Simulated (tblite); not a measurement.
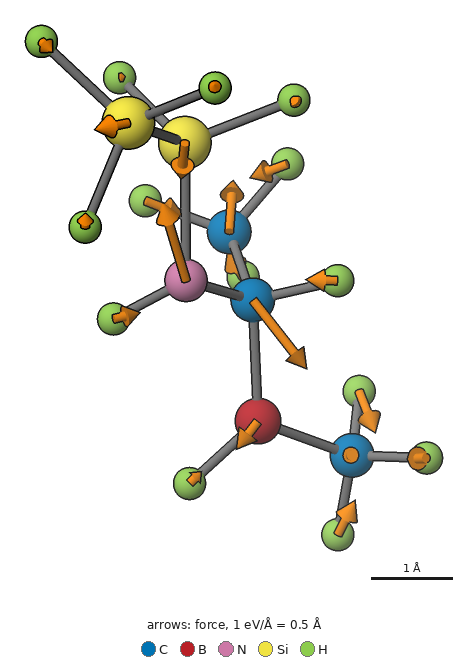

Starting geometry of C₃H₁₄BNSi₂ with the computed forces as orange arrows. A ball-and-stick model, seen from a free direction.

Theory: tblite, GFN2-xTB geometry optimisation, gas phase. 

> Is this structure relaxed? If not, where do the atoms go?

It isn't relaxed: the largest force vector, on the N atom, is 2.37 eV/Å. The final displacements have little in common with the starting forces (cosine between the two patterns 0.19). An H atom moves most after the best rigid fit: 1.24 Å. By element the largest moves are H 1.24 Å, C 0.48 Å, Si 0.44 Å, N 0.41 Å, B 0.19 Å. Near-neighbour distances that change, for instance: Si–Si 2.221 → 2.295 Å, N–Si 1.776 → 1.714 Å, C–C 1.503 → 1.546 Å, C–H 1.129 → 1.087 Å. Bond angles that change, for instance: C–N–Si 111.6° → 123.9°, B–C–H 103.9° → 111.6°, B–C–H 107.0° → 114.6°. Among other motions, groups turn about B–C by about 45°, C–C by about 40°. The energy falls by 17.6 kcal/mol in 147 geometry steps. The run took 2 s on 1 thread of Arm Neoverse N1, on a shared host.
